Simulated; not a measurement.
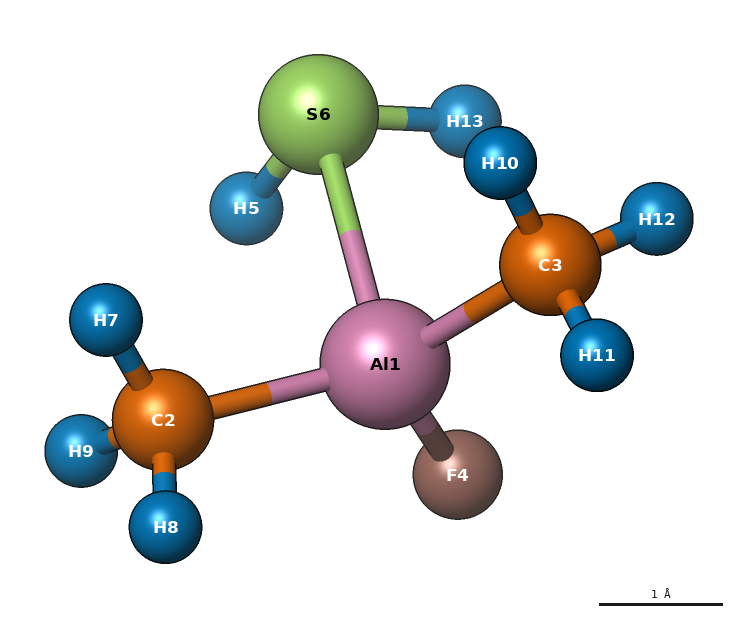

The atoms are numbered. Computed geometry: PBE0-D4/def2-TZVP optimisation.

List the bonds and their lengths.

```csv
bond,length (Å)
Al1–C2,1.956
Al1–C3,1.956
Al1–F4,1.679
Al1–S6,2.586
C2–H7,1.095
C2–H8,1.096
C2–H9,1.094
C3–H10,1.095
C3–H11,1.096
C3–H12,1.094
H5–S6,1.344
S6–H13,1.344
```

The PBE0-D4/def2-TZVP run behind this (13 atoms in its input) took 83 s (wall time) on 8 threads of Arm Neoverse V2. The host was shared with other jobs. The program was a development build.
